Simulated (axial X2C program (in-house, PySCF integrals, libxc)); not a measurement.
# Relativistic diatomic calculation, with input and output: RfB⁺

- system: RfB⁺, single determinant with M_S = 1 and |Λ| = 0.
- method: PBEsol, spin-free X2C-1e, Rf dyall-cv3z, B dyall-v3z (cores contracted) (axial X2C program (in-house, PySCF integrals, libxc))

## Key numbers

```
                    quantity                                                                 value
                     outcome                                                             converged
              bond length rₑ                                                               2.241 Å
                          ωₑ                                                            533.6 cm⁻¹
       energy at the minimum                                                  −38545.04446 hartree
   depth below the fragments                                                               2.77 eV
largest ⟨S²⟩ along the curve                                                                  2.51
                    hardware  1 thread of Arm Neoverse V1, 24 GiB of memory available, shared host
                   wall time                                                                 9.2 s
                 peak memory                                                              0.56 GiB
```

## Notes

⟨S²⟩ reaches 2.51 where a pure state of this multiplicity has 2.00, so the determinant is spin-contaminated. Caveats: 5 of the 10 points asked for were kept.

## Input file
```
{"zs": [104, 5], "q": 1, "bas": ["dyall-cv3z", "dyall-v3z"], "levels": ["PBE0", "HF", "PBEsol"], "cc": true, "r0": 2.42, "thr": -1.0, "nmax": 90, "npts": 10, "nst": 2, "ntry": 6}
```

The line is the task of a batch: nuclear charges, charge, bases, the levels to run, a first guess of the distance and further settings. This report covers PBEsol without spin-orbit coupling. The log is that of the reference distance 2.231 Å.

The run was one of a batch that the task file lists, launched with:
```bash
python <driver script> task.json out
```

## The program's output
```
spin-free X2C-1e  PBEsol
basis functions 264  fitting functions 1228  grid points 5078
iter        total energy     max residual
   1     -38545.034008813     1.71e+00
   2     -38545.042397704     1.87e-02
   3     -38545.043879176     2.04e-01
   4     -38545.044249466     1.57e-01
   5     -38545.044383283     5.23e-02
   6     -38545.044416649     2.59e-02
   7     -38545.044437936     2.57e-02
   8     -38545.044445057     5.75e-03
   9     -38545.044445737     1.36e-03
  10     -38545.044445787     2.24e-04
  11     -38545.044445797     3.06e-05
  12     -38545.044445797     6.83e-06
converged
one-electron -52314.88058582  Coulomb 14257.91332319  exact exchange 0.00000000  xc functional -611.41745644  nuclear repulsion 123.34027328
```

## The points of the curve

| R (Å) | E (hartree) | dipole (D; origin at the first atom, positive when the second is positive) | highest filled (eV) | lowest empty (eV) |
| --- | --- | --- | --- | --- |
| 2.097 | −38545.039260 | 0.04 | −11.09 | −10.19 |
| 2.164 | −38545.043126 | 0.15 | −11.07 | −10.18 |
| 2.231 | −38545.044446 | 0.26 | −10.93 | −10.16 |
| 2.309 | −38545.043598 | 0.40 | −10.77 | −10.14 |
| 2.387 | −38545.040915 | 0.54 | −10.62 | −10.10 |

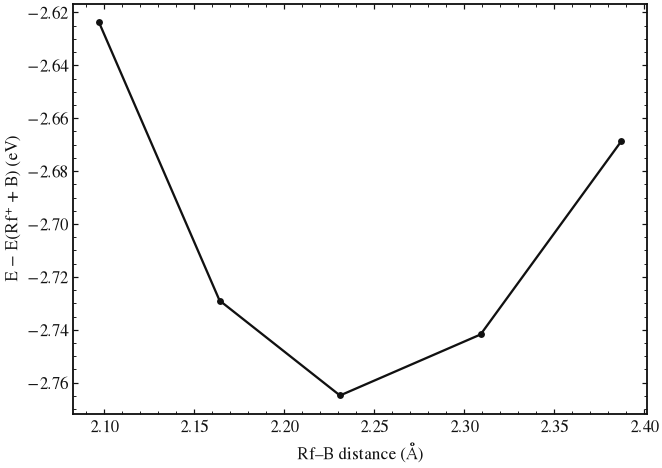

Fig. 1: Energy at 5 bond lengths, for one set of occupations held fixed; the line joins the points. A polynomial of degree 3 through 5 points gives rₑ = 2.241 Å, ωₑ = 533.6 cm⁻¹ and Bₑ = 0.3176 cm⁻¹. The minimum lies 2.77 eV below Rf⁺ + B, each computed as one determinant at the same level.

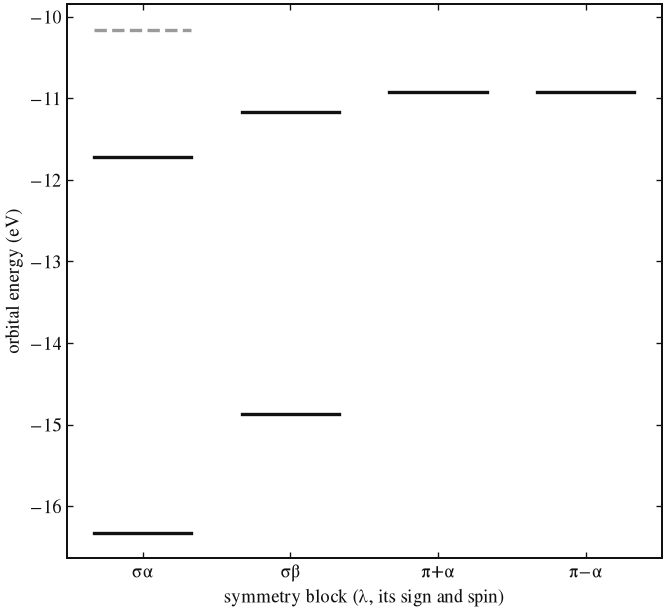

Fig. 2: Orbital energies near the frontier at 2.23 Å, filled (solid) and empty (dashed); a label such as π−α means λ = −1 and α spin. The highest filled orbital (π+α; 50 % Rf d, 43 % B p) lies at −10.93 eV, the lowest empty one (σα; 49 % Rf d, 25 % B p) at −10.16 eV.
